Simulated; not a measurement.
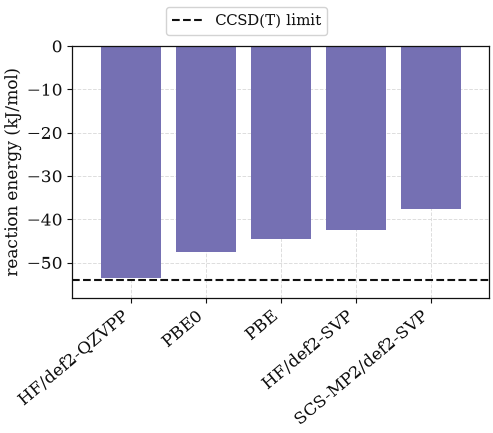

Electronic reaction energy of GeSiH₄OClF (F[SiH](Cl)[O][GeH3]) + CH₆BFSi (FBC[SiH3]) → CH₆BFGe (FB[CH2][GeH3]) + Si₂H₄OClF (F[SiH](Cl)O[SiH3]) (SMILES in brackets) at several levels (functionals in def2-TZVPP unless a basis is named), isolated molecules at PBE0-D4 triple-zeta geometries, minima by their frequencies, no zero-point or thermal terms. The line is frozen-core CCSD(T) at the basis limit (MP2 extrapolated from triple and quadruple zeta, plus CCSD(T) less MP2 in a smaller set). The distance of HF/def2-SVP and SCS-MP2/def2-SVP to the limit includes basis error.

**What range do the values span, the line included?**

From −53.9 kJ/mol (CCSD(T) limit) to −37.6 kJ/mol (SCS-MP2/def2-SVP).

**Give the values.**

| level | kJ/mol | less CCSD(T) limit |
| --- | --- | --- |
| HF/def2-QZVPP | −53.6 | 0.3 |
| PBE0 | −47.6 | 6.4 |
| PBE | −44.5 | 9.5 |
| HF/def2-SVP | −42.6 | 11.4 |
| SCS-MP2/def2-SVP | −37.6 | 16.3 |
| CCSD(T) limit | −53.9 | 0.0 |

Note: no scalar relativity up to krypton; outer-core shells are correlated without core-valence functions, which makes the correlated values less sure; one conformer of each flexible molecule.
